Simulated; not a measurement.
# The crystal structure of SrHfO₃

SrHfO₃ (space group Imma, No. 74), with a = 5.769 Å, b = 8.100 Å and c = 5.786 Å. This is the relaxed structure, by PBEsol.

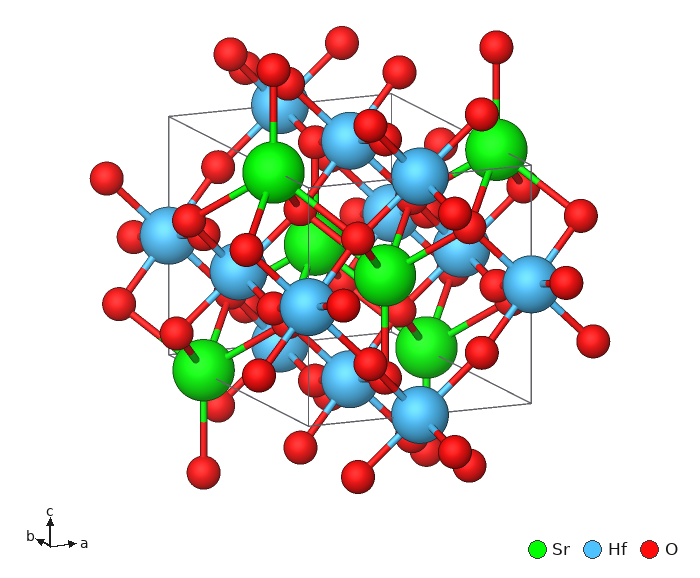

The frame is the conventional cell. Atoms beyond the cell are drawn where they complete the neighbours of those inside.

Around each Sr lie five O, 2.49–2.60 Å away. Each Hf has six O neighbours, 2.07–2.08 Å away, at the corners of an octahedron. The HfO₆ octahedra share corners with one another. Taken together, the bonds run through the whole crystal in three dimensions.

The conventional cell holds 4 formula units in 270.3 Å³, which makes a density of 7.72 g/cm³. This arrangement was built for the calculation; it isn't taken from a measured crystal.

The run (cell relaxation, PBEsol, SrHfO3, 10 atoms, k-mesh 6×6×6, cutoff 420 eV) took 56 s on 8 threads of Intel Xeon at 2.70GHz, shared host.
